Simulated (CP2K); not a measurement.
Consider diethyl ether at its PBE geometry (Å).

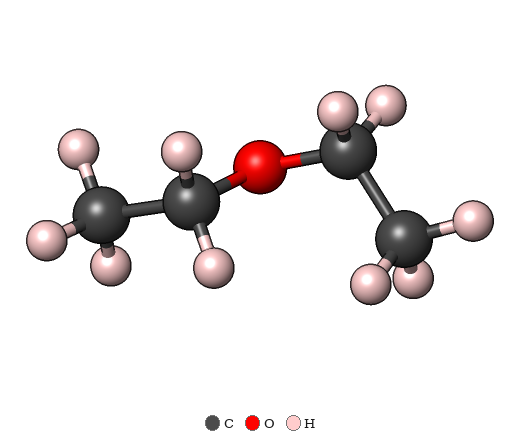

The molecule (carbon dark grey, oxygen red, hydrogen pink).

```xyz
15

C     2.3496    0.2733   -0.0810
C     0.8675    0.5679    0.0631
O     0.2107   -0.6204    0.5203
C    -1.2026   -0.4512    0.7077
C    -2.0017   -0.4537   -0.5939
H     2.7751   -0.0495    0.8784
H     2.5165   -0.5236   -0.8176
H     2.8854    1.1726   -0.4149
H     0.6982    1.3850    0.7920
H     0.4470    0.8988   -0.9040
H    -1.3926    0.4765    1.2800
H    -1.5086   -1.2978    1.3379
H    -3.0785   -0.4226   -0.3728
H    -1.7963   -1.3676   -1.1674
H    -1.7696    0.4123   -1.2279
```

Method: CP2K XAS_TDP, all-electron GAPW, PBEh(45%), aug-cc-pVDZ, TDA, GW2X-corrected core level, no relativity.

**Question.** Where do the C K-edge lines lie, and how strong are they?

Leading lines: C1 290.02 eV and C2 291.23 eV. The leading line of an atom is its first one with 35 % of the strongest within 2.5 eV of its lowest line over the strength cut. Core ionisation energies at this level: C1 291.95 and C2 293.26 eV.

The first six lines of each atom with a strength over 0.0015:

| atom | energy (eV) | states | strength, one atom | above the computed threshold |
| --- | --- | --- | --- | --- |
| C1 (bonded to C and 3 H) | 290.02 | 1 | 0.0063 |  |
|  | 290.76 | 1 | 0.0140 |  |
|  | 290.80 | 1 | 0.0147 |  |
|  | 291.06 | 1 | 0.0045 |  |
|  | 291.63 | 1 | 0.0022 |  |
|  | 291.75 | 1 | 0.0062 |  |
| C2 (bonded to C, O and 2 H) | 291.23 | 1 | 0.0170 |  |
|  | 291.81 | 1 | 0.0215 |  |
|  | 292.08 | 1 | 0.0239 |  |
|  | 292.36 | 1 | 0.0029 |  |
|  | 292.58 | 1 | 0.0057 |  |
|  | 293.15 | 1 | 0.0040 |  |

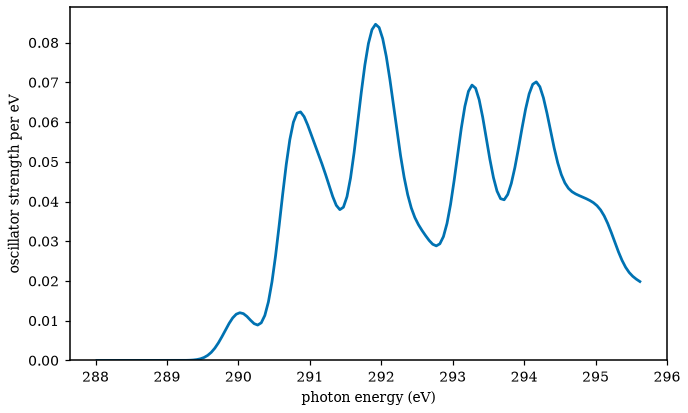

All atoms added, broadened by 0.5 eV.

Lines are vertical, at one geometry, with no vibrational structure. GW2X ionisation energies and lines can be off by 1 to 2 eV either way, and a good line position may hide errors that cancel. Atoms with the same bonds but other surroundings in this conformer are left out. These values hold no scalar relativity, about 0.1 eV for C 1s. Rydberg lines, and the discretised continuum above threshold, depend on the basis and the box.

Cost of the run (CP2K, core-level spectrum, PBEh(45%), all-electron, C4H10O, 15 atoms, basis aug-cc-pVDZ): 35 s of wall time on 2 threads of Arm Neoverse V1, shared host.

[Banner, clock and machine lines of the logs are left out without a mark of their own.]

[Logs are printed without paths, hosts, clocks, repeated set-up lines and the standing remarks that a program may print on its own settings, such as how far it seeks lower states.]

[Hosts, paths, dates, database ids (printed as entryN), source tags and the programs' standing remarks are cut or masked in the printed files.]
